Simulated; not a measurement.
System: CoPd in the L11 ordering, space group R-3m.

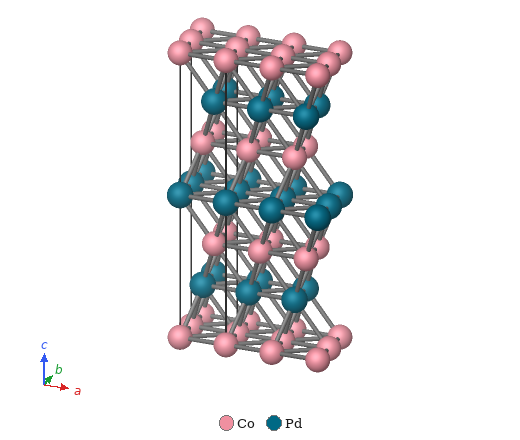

The structure (cobalt pink, palladium blue). 3×2×1 conventional cells are drawn. Some periodic images of atoms are drawn too.

It takes space group R-3m (No. 166, trigonal). The conventional cell has a = 2.642 Å, b = 2.642 Å, c = 12.683 Å, α = 90.00°, β = 90.00°, γ = 120.00°. Nearest to Co lie 6 Pd at 2.61 Å and 6 Co at 2.64 Å. Nearest to Pd lie 6 Co at 2.61 Å and 6 Pd at 2.64 Å. Farther neighbours are not listed.

```xyz
2
Lattice="3.6861 1.8181 1.8181 1.8181 3.6861 1.8181 1.8181 1.8181 3.6861" Properties=species:S:1:pos:R:3 pbc="T T T"
Co    0.0000    0.0000    0.0000
Pd    3.6612    3.6612    3.6612
```

Computed with an electronic-structure code: DFT PBEsol, scalar-relativistic, plane waves, PAW. Settings: cutoff 420 eV, 8×8×8 k-mesh, Gaussian occupations, smearing width 0.15 eV, collinear spin, 12×12×12 scattering mesh, electron occupations off, 2×2×2 q-mesh, starting moments 2.13 0.37 μB. The run is spin-polarised. The resistivity is not converged: the component that moves most changes by 66 % between the two finest meshes at 300 K. The structure is a hand-built model.

Phonon-limited, linearised Boltzmann equation on a 12x12x12 mesh.

The structure was built from a prototype and need not be the compound's stable phase.

Question: Predict the resistivity against temperature.

Above the Debye range the phonon population grows as T, and so does the scattering: the resistivity is close to linear in T. The resistivity, along x is 2.90 μΩ cm at 300 K, going as T^1.1 above 200 K.

Table of resistivity, along x by temperature:

| temperature (K) | resistivity, along x (μΩ cm) |
| --- | --- |
| 20 | 0.00267 |
| 50 | 0.127 |
| 77 | 0.381 |
| 100 | 0.643 |
| 150 | 1.23 |
| 200 | 1.80 |
| 300 | 2.90 |
| 400 | 3.99 |
| 600 | 6.24 |
| 800 | 8.57 |

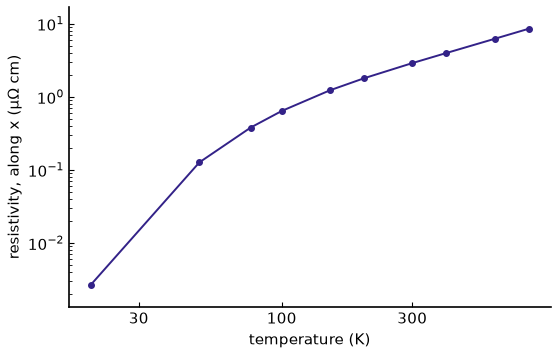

Resistivity, along x against temperature.

Measured cost: 7.1 min on 4 threads of Arm Neoverse V1, shared host (DFPT phonons and electron-phonon coupling, PBEsol, spin-polarised, CoPd, 2 atoms, k-mesh 8×8×8, cutoff 420 eV, q-mesh 2×2×2, dense mesh 12×12×12).

[Logs are printed without paths, hosts, clocks, repeated set-up lines and the standing remarks that a program may print on its own settings, such as how far it seeks lower states.]

[Hosts, paths, dates, database ids (printed as entryN), source tags and the programs' standing remarks are cut or masked in the printed files.]
